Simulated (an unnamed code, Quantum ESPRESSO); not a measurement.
# The work function of Na(110), 5 layers, one monolayer of Ga on hollow sites, level by level, part 3 of 7

Wanted: work functions and the surface dipole of Na(110), 5 layers, one monolayer of Ga on hollow sites at several levels, with their cost.

Quantum ESPRESSO 7.5; plane-wave DFT, PBE, GBRV ultrasoft pseudopotentials; geometry and cross-check by the unnamed code with PAW datasets.

So far. Step 4 (Electrostatic potential): The vacuum is flat to 1.3 meV/Å, so its level is well defined. Inside the slab the curve depends on the local part of the pseudopotentials; only the vacuum level has a meaning of its own. Step 5 (Planar and running averages): Where the running mean is not flat inside, average.x's window, rounded to the grid, doesn't match the spacings there.

## Step 6: Valence density

The density shows how far the electrons spill into the vacuum.

The input, rho.in:

```
&inputpp
  prefix = 'scf'
  outdir = './out'
  filplot = 'rho.dat'
  plot_num = 0
/
```

On the command line:

```sh
$ OMP_NUM_THREADS=1 mpirun -n 4 pp.x -in rho.in > rho.out
```

What it wrote:

```text
[banner, memory and clock lines left out]
Program POST-PROC v.7.5 starts

          URL

     ./out/scf.save/

     IMPORTANT: XC functional enforced from input :
     Exchange-correlation= PBE
                           (   1   4   3   4   0   0   0)
     Any further DFT definition will be discarded
     Please, verify this is what you really want

     negative rho (up, down):  1.433E-04 0.000E+00

     Adding external electric field

     Computed dipole along edir(3) :
        Dipole               -0.1324 Ry au,         -0.3366 Debye
        Dipole field         -0.0006 Ry au,

        Potential amp.        0.0707 Ry
        Total length         56.1734 bohr

     Calling punch_plot, plot_num =   0
     Writing data to file  rho.dat
     Message from routine chdens:
     namelist plot not found or invalid, exiting
```

Numbers from this step:

```
electrons by integration : 64.00 e
```

The valence density, planar mean oscillates, so the rows of the table below give means over windows of 2.98 Å about each position, cut where the curve ends. Its maxima inside the range that stand out by 2 % of the span (Å: e/Å³): 8.3: 1.02, 11.2: 1.01, 14.3: 1.01, 17.2: 1.02, 20.2: 1.01, 22.6: 2.25. Its minima: 10.0: 0.0294, 12.8: 0.0296, 15.7: 0.0299, 18.8: 0.0281, 21.2: 0.0605.

Mean over planes. Valence density, planar mean against z; means over each step:

```
z (Å)  valence density, planar mean (e/Å³)
 1.49                               3.0e-6
 4.47                               7.3e-4
 7.45                                0.226
10.43                                0.238
13.41                                0.238
16.39                                0.239
19.37                                0.239
22.35                                0.510
25.33                              0.00508
28.31                               5.3e-6
```

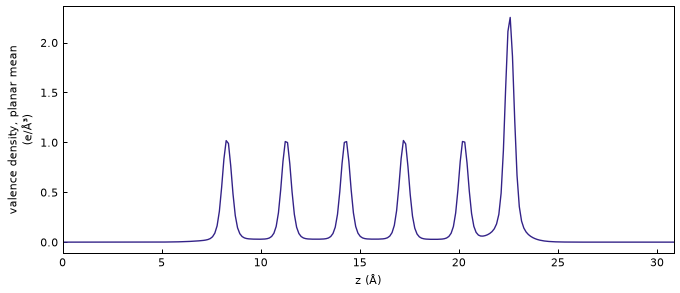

Valence density, planar mean against z.

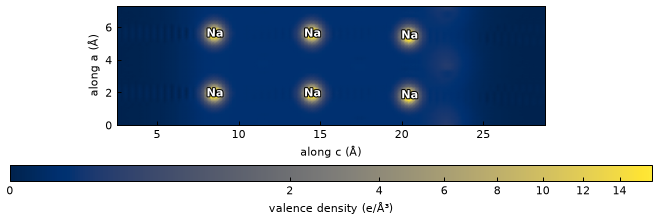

Valence density in the ca plane at fractional y = 0.000, with atoms of Na within 0.2 Å of it. It is the smooth field of the valence electrons, not physical close to the nuclei. The map starts off the cell's origin, so that atoms lie inside it. The colour scale is stretched toward low values. The far vacuum is left out of the map.

The density integrates to 64.000 electrons, as the 64 of the input ask.

## Step 7: Projections on atomic orbitals

Projections on atomic orbitals tell which layers and orbitals hold the states near the zero of energy.

The input, pdos.in:

```
&projwfc
  prefix = 'scf'
  outdir = './out'
  filpdos = 'pdos'
  Emin = -8.277
  Emax = 3.723
  DeltaE = 0.1
  ngauss = 0
  degauss = 0.01
/
```

On the command line:

```sh
$ OMP_NUM_THREADS=1 mpirun -n 4 projwfc.x -in pdos.in > pdos.out
```

What it wrote:

```text
[banner, memory and clock lines left out]
Program PROJWFC v.7.5 starts

          URL

     ./out/scf.save/

     IMPORTANT: XC functional enforced from input :
     Exchange-correlation= PBE
                           (   1   4   3   4   0   0   0)
     Any further DFT definition will be discarded
     Please, verify this is what you really want

     negative rho (up, down):  1.433E-04 0.000E+00

     Adding external electric field

     Computed dipole along edir(3) :
        Dipole               -0.1324 Ry au,         -0.3366 Debye
        Dipole field         -0.0006 Ry au,

        Potential amp.        0.0707 Ry
        Total length         56.1734 bohr

     Gaussian broadening (read from input): ngauss,degauss=   0    0.010000

     Calling projwave ....
     one sub-group per band group will be used

     linear algebra parallelized on   4 procs

  Problem Sizes
  natomwfc =           37
  nx       =           19
  nbnd     =           38
  nkstot   =           34
  npwx     =         2965
  nkb      =           83

     Atomic states used for projection
     (read from pseudopotential files):

     state #   1: atom   1 (Na ), wfc  1 (l=0 m= 1)
     state #   2: atom   1 (Na ), wfc  2 (l=1 m= 1)
     state #   3: atom   1 (Na ), wfc  2 (l=1 m= 2)
     state #   4: atom   1 (Na ), wfc  2 (l=1 m= 3)
     state #   5: atom   1 (Na ), wfc  3 (l=0 m= 1)
     state #   6: atom   2 (Na ), wfc  1 (l=0 m= 1)
     state #   7: atom   2 (Na ), wfc  2 (l=1 m= 1)
     state #   8: atom   2 (Na ), wfc  2 (l=1 m= 2)
     state #   9: atom   2 (Na ), wfc  2 (l=1 m= 3)
     state #  10: atom   2 (Na ), wfc  3 (l=0 m= 1)
     state #  11: atom   3 (Na ), wfc  1 (l=0 m= 1)
     state #  12: atom   3 (Na ), wfc  2 (l=1 m= 1)
     state #  13: atom   3 (Na ), wfc  2 (l=1 m= 2)
     state #  14: atom   3 (Na ), wfc  2 (l=1 m= 3)
     state #  15: atom   3 (Na ), wfc  3 (l=0 m= 1)
     state #  16: atom   4 (Na ), wfc  1 (l=0 m= 1)
     state #  17: atom   4 (Na ), wfc  2 (l=1 m= 1)
     state #  18: atom   4 (Na ), wfc  2 (l=1 m= 2)
     state #  19: atom   4 (Na ), wfc  2 (l=1 m= 3)
     state #  20: atom   4 (Na ), wfc  3 (l=0 m= 1)
     state #  21: atom   5 (Na ), wfc  1 (l=0 m= 1)
     state #  22: atom   5 (Na ), wfc  2 (l=1 m= 1)
     state #  23: atom   5 (Na ), wfc  2 (l=1 m= 2)
     state #  24: atom   5 (Na ), wfc  2 (l=1 m= 3)
     state #  25: atom   5 (Na ), wfc  3 (l=0 m= 1)
     state #  26: atom   6 (Ga ), wfc  1 (l=1 m= 1)
     state #  27: atom   6 (Ga ), wfc  1 (l=1 m= 2)
     state #  28: atom   6 (Ga ), wfc  1 (l=1 m= 3)
     state #  29: atom   6 (Ga ), wfc  2 (l=2 m= 1)
     state #  30: atom   6 (Ga ), wfc  2 (l=2 m= 2)
     state #  31: atom   6 (Ga ), wfc  2 (l=2 m= 3)
     state #  32: atom   6 (Ga ), wfc  2 (l=2 m= 4)
     state #  33: atom   6 (Ga ), wfc  2 (l=2 m= 5)
     state #  34: atom   6 (Ga ), wfc  3 (l=0 m= 1)
     state #  35: atom   6 (Ga ), wfc  4 (l=1 m= 1)
     state #  36: atom   6 (Ga ), wfc  4 (l=1 m= 2)
     state #  37: atom   6 (Ga ), wfc  4 (l=1 m= 3)

[... projections of each state ...]
Lowdin Charges:

     Atom #   1: total charge =   8.9677, s =  2.9684,
     Atom #   1: total charge =   8.9677, p =  5.9993, pz=  1.9998, px=  1.9997, py=  1.9998,
     Atom #   1: total charge =   8.9677, d =  0.0000, dz2=  0.0000, dxz=  0.0000, dyz=  0.0000, dx2-y2=  0.0000, dxy=  0.0000,
     Atom #   2: total charge =   8.9574, s =  2.9580,
     Atom #   2: total charge =   8.9574, p =  5.9994, pz=  1.9998, px=  1.9998, py=  1.9998,
     Atom #   2: total charge =   8.9574, d =  0.0000, dz2=  0.0000, dxz=  0.0000, dyz=  0.0000, dx2-y2=  0.0000, dxy=  0.0000,
     Atom #   3: total charge =   8.9656, s =  2.9663,
     Atom #   3: total charge =   8.9656, p =  5.9993, pz=  1.9998, px=  1.9998, py=  1.9997,
     Atom #   3: total charge =   8.9656, d =  0.0000, dz2=  0.0000, dxz=  0.0000, dyz=  0.0000, dx2-y2=  0.0000, dxy=  0.0000,
     Atom #   4: total charge =   8.9534, s =  2.9543,
     Atom #   4: total charge =   8.9534, p =  5.9992, pz=  1.9997, px=  1.9997, py=  1.9997,
     Atom #   4: total charge =   8.9534, d =  0.0000, dz2=  0.0000, dxz=  0.0000, dyz=  0.0000, dx2-y2=  0.0000, dxy=  0.0000,
     Atom #   5: total charge =   8.7805, s =  2.7830,
     Atom #   5: total charge =   8.7805, p =  5.9976, pz=  1.9989, px=  1.9996, py=  1.9990,
     Atom #   5: total charge =   8.7805, d =  0.0000, dz2=  0.0000, dxz=  0.0000, dyz=  0.0000, dx2-y2=  0.0000, dxy=  0.0000,
     Atom #   6: total charge =  19.1544, s =  1.8151,
     Atom #   6: total charge =  19.1544, p =  7.3407, pz=  2.3656, px=  2.5346, py=  2.4405,
     Atom #   6: total charge =  19.1544, d =  9.9985, dz2=  1.9997, dxz=  1.9998, dyz=  1.9997, dx2-y2=  1.9997, dxy=  1.9996,
     Spilling Parameter:   0.0035
```

Read from the output:

```
spilling of the projection : 0.0035
```

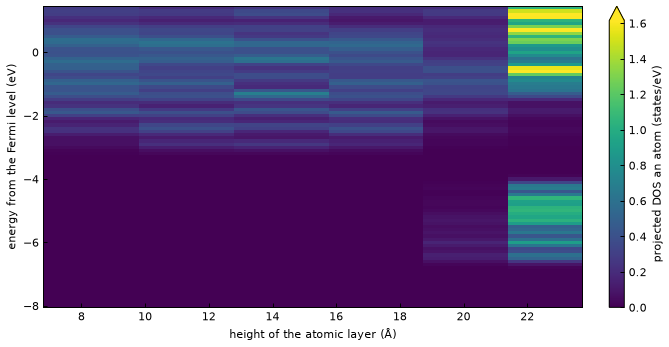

Projected DOS an atom over height of the atomic layer and energy from the Fermi level. Columns are the atomic layers from the bottom up.

The atomic orbitals miss 0.4 % of the occupied states; for empty states the projections can miss much more.

## Step 8: Self-consistent run, with startingpot = atomic

A first try, with the settings that serve most slabs.

The input, esm.try.in:

```
&control
  prefix = 'esm'
  outdir = './out'
  pseudo_dir = './pseudo'
  calculation = 'scf'
  tprnfor = .true.
/
&system
  ibrav = 0
  nat = 6
  ntyp = 2
  ecutwfc = 40
  ecutrho = 200
  occupations = 'smearing'
  smearing = 'mv'
  degauss = 0.02
  assume_isolated = 'esm'
  esm_bc = 'bc1'
/
&electrons
  conv_thr = 1e-07
  mixing_beta = 0.4
  electron_maxstep = 120
  mixing_mode = 'local-TF'
/
ATOMIC_SPECIES
  Na  22.9898  na_pbe_v1.5.uspp.F.UPF
  Ga  69.7230  ga_pbe_v1.4.uspp.F.UPF
CELL_PARAMETERS angstrom
  2.99106168440000 -2.11500000000000 0.00000000000000
  2.99106168440000 2.11500000000000 0.00000000000000
  0.00000000000000 0.00000000000000 30.96424673770000
ATOMIC_POSITIONS crystal
  Na  0.000000000000 0.000000000000 -0.230332585327
  Na  0.500000000000 0.500000000000 -0.133735315927
  Na  0.000000000000 0.000000000000 -0.037138046427
  Na  0.485208392528 0.485208392528 0.058476002636
  Na  -0.031943388311 -0.031943388311 0.155202664571
  Ga  0.409922980898 0.409922980898 0.230332585327
K_POINTS automatic
  8 8 1 0 0 0
```

On the command line:

```sh
$ OMP_NUM_THREADS=1 mpirun -n 4 pw.x -nk 4 -in esm.try.in > esm.try.out
```

What it wrote:

```text
[banner, memory and clock lines left out]
Program PWSCF v.7.5 starts

          URL

     Message from routine setup:
     using ibrav=0 with symmetry is DISCOURAGED, use correct ibrav instead

     G-vector sticks info

     bravais-lattice index     =            0
     lattice parameter (alat)  =       6.9226  a.u.
     unit-cell volume          =    2643.7651 (a.u.)^3
     number of atoms/cell      =            6
     number of atomic types    =            2
     number of electrons       =        64.00
     number of Kohn-Sham states=           38
     kinetic-energy cutoff     =      40.0000  Ry
     charge density cutoff     =     200.0000  Ry
     scf convergence threshold =      1.0E-07
     mixing beta               =       0.4000
     number of iterations used =            8  local-TF  mixing
     Exchange-correlation=  SLA  PW   PBX  PBC
                           (   1   4   3   4   0   0   0)

     Effective Screening Medium Method
     Boundary Conditions: Vacuum-Slab-Vacuum
     total charge in unit cell        =   0.0000
     grid points for fit at edges     =        4

     celldm(1)=   6.922610  celldm(2)=   0.000000  celldm(3)=   0.000000
     celldm(4)=   0.000000  celldm(5)=   0.000000  celldm(6)=   0.000000

     crystal axes: (cart. coord. in units of alat)
               a(1) = (   0.816497  -0.577350   0.000000 )
               a(2) = (   0.816497   0.577350   0.000000 )
               a(3) = (   0.000000   0.000000   8.452584 )

     reciprocal axes: (cart. coord. in units 2 pi/alat)
               b(1) = (  0.612372 -0.866025  0.000000 )
               b(2) = (  0.612372  0.866025 -0.000000 )
               b(3) = ( -0.000000  0.000000  0.118307 )

     PseudoPot. # 1 for Na read from file:
     ./pseudo/na_pbe_v1.5.uspp.F.UPF
     Pseudo is Ultrasoft, Zval =  9.0
     Generated by new atomic code, or converted to UPF format
     Using radial grid of  819 points,  5 beta functions with:
                l(1) =   0
                l(2) =   0
                l(3) =   1
                l(4) =   1
                l(5) =   2
     Q(r) pseudized with  8 coefficients,  rinner =    1.250   1.250   1.250
                                                       1.250   1.250

     PseudoPot. # 2 for Ga read from file:
     ./pseudo/ga_pbe_v1.4.uspp.F.UPF
     Pseudo is Ultrasoft + core correction, Zval = 19.0
     Generated by new atomic code, or converted to UPF format
     Using radial grid of  871 points,  6 beta functions with:
                l(1) =   0
                l(2) =   0
                l(3) =   1
                l(4) =   1
                l(5) =   2
                l(6) =   2
     Q(r) pseudized with  8 coefficients,  rinner =    1.250   1.250   1.250
                                                       1.250   1.250

     atomic species   valence    mass     pseudopotential
[...]
iteration #112     ecut=    40.00 Ry     beta= 0.40
     Davidson diagonalization with overlap
     ethr =  1.00E-02,  avg # of iterations =  1.0

     negative rho (up, down):  2.842E-01 0.000E+00

     total energy              =    -889.07631080 Ry
     estimated scf accuracy    <      47.86522002 Ry

     iteration #113     ecut=    40.00 Ry     beta= 0.40
     Davidson diagonalization with overlap
     ethr =  1.00E-02,  avg # of iterations =  2.6

     negative rho (up, down):  5.667E-01 0.000E+00

     total energy              =    -892.15595559 Ry
     estimated scf accuracy    <      34.23858143 Ry

     iteration #114     ecut=    40.00 Ry     beta= 0.40
     Davidson diagonalization with overlap
     ethr =  1.00E-02,  avg # of iterations =  1.2

     negative rho (up, down):  8.757E-01 0.000E+00

     total energy              =    -894.31826166 Ry
     estimated scf accuracy    <      32.15430788 Ry

     iteration #115     ecut=    40.00 Ry     beta= 0.40
     Davidson diagonalization with overlap
     ethr =  1.00E-02,  avg # of iterations =  1.0

     negative rho (up, down):  5.119E-01 0.000E+00

     total energy              =    -893.71658023 Ry
     estimated scf accuracy    <      77.10874836 Ry

     iteration #116     ecut=    40.00 Ry     beta= 0.40
     Davidson diagonalization with overlap
     ethr =  1.00E-02,  avg # of iterations =  1.0

     negative rho (up, down):  2.338E-01 0.000E+00

     total energy              =    -894.31852087 Ry
     estimated scf accuracy    <      41.25372810 Ry

     iteration #117     ecut=    40.00 Ry     beta= 0.40
     Davidson diagonalization with overlap
     ethr =  1.00E-02,  avg # of iterations =  1.0

     negative rho (up, down):  2.898E-01 0.000E+00

     total energy              =    -894.99254895 Ry
     estimated scf accuracy    <     127.12010651 Ry

     iteration #118     ecut=    40.00 Ry     beta= 0.40
     Davidson diagonalization with overlap
     ethr =  1.00E-02,  avg # of iterations =  1.0

     negative rho (up, down):  2.172E-01 0.000E+00

     total energy              =    -896.32095391 Ry
     estimated scf accuracy    <     134.74082320 Ry

     iteration #119     ecut=    40.00 Ry     beta= 0.40
     Davidson diagonalization with overlap
     ethr =  1.00E-02,  avg # of iterations =  1.0

     negative rho (up, down):  2.123E-01 0.000E+00

     total energy              =    -896.04796350 Ry
     estimated scf accuracy    <     156.88235590 Ry

     iteration #120     ecut=    40.00 Ry     beta= 0.40
     Davidson diagonalization with overlap
     ethr =  1.00E-02,  avg # of iterations =  1.0

     negative rho (up, down):  2.093E-01 0.000E+00

     total energy              =    -896.02218896 Ry
     estimated scf accuracy    <     155.83836370 Ry

     End of self-consistent calculation

     convergence NOT achieved after 120 iterations: stopping

     XML data file, charge density

Note: The following floating-point exceptions are signalling: IEEE_DIVIDE_BY_ZERO IEEE_OVERFLOW_FLAG IEEE_UNDERFLOW_FLAG
Note: The following floating-point exceptions are signalling: IEEE_DIVIDE_BY_ZERO IEEE_OVERFLOW_FLAG IEEE_UNDERFLOW_FLAG
Note: The following floating-point exceptions are signalling: IEEE_DIVIDE_BY_ZERO IEEE_OVERFLOW_FLAG IEEE_UNDERFLOW_FLAG
Note: The following floating-point exceptions are signalling: IEEE_DIVIDE_BY_ZERO IEEE_OVERFLOW_FLAG IEEE_UNDERFLOW_FLAG
```

The run ended without convergence. The estimated SCF accuracy went from 2.51e+03 Ry in the first cycle kept to 6.72 Ry at best and 156 Ry in the last.

From atomic densities this run did not converge under open boundaries; a start from the density of a periodic run is one way round.

(Continued in part 4 of 7.)

[Logs are printed without paths, hosts, clocks, repeated set-up lines and the standing remarks that a program may print on its own settings, such as how far it seeks lower states.]

[Hosts, paths, dates, database ids (printed as entryN), source tags and the programs' standing remarks are cut or masked in the printed files.]

[Maps of the electrostatic potential energy from the unnamed code leave out the sawtooth potential of an applied field or a dipole correction, so their vacuum need not be flat; planar profiles and work functions include it.]
